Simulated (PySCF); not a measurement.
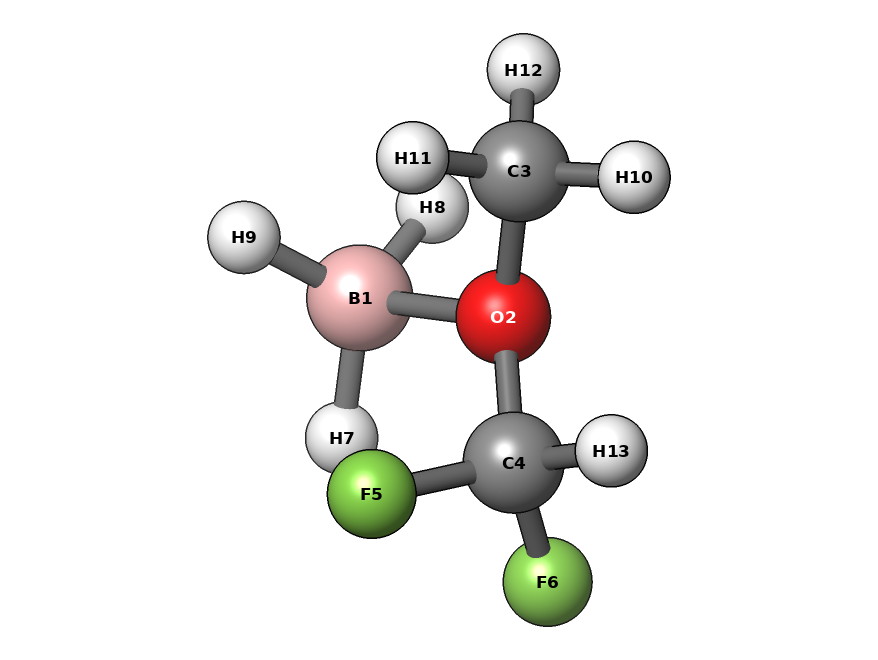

The computed structure is the end point of a PBE0-D3(BJ)/def2-SVP optimisation. No frequency run is at hand to confirm it as a minimum. Method: delta-SCF UKS B3LYP, pcX-2 on the ionised atom, pcseg-1 elsewhere, spin-free X2C (PySCF 2.14.0).

Give the core-electron binding energies (to vacuum) of B1 1s, O2 1s, C3 1s, C4 1s, F5 1s.

```
atom  level  binding energy (eV)
  B1     1s                195.2
  O2     1s                541.0
  C3     1s                293.9
  C4     1s                298.4
  F5     1s                694.0
```

The PySCF run behind this (13 atoms in its input) needed 43 s of wall time on one thread of Arm Neoverse V1, with a peak memory of 0.62 GiB. The host was shared with other jobs, which can slow a run.
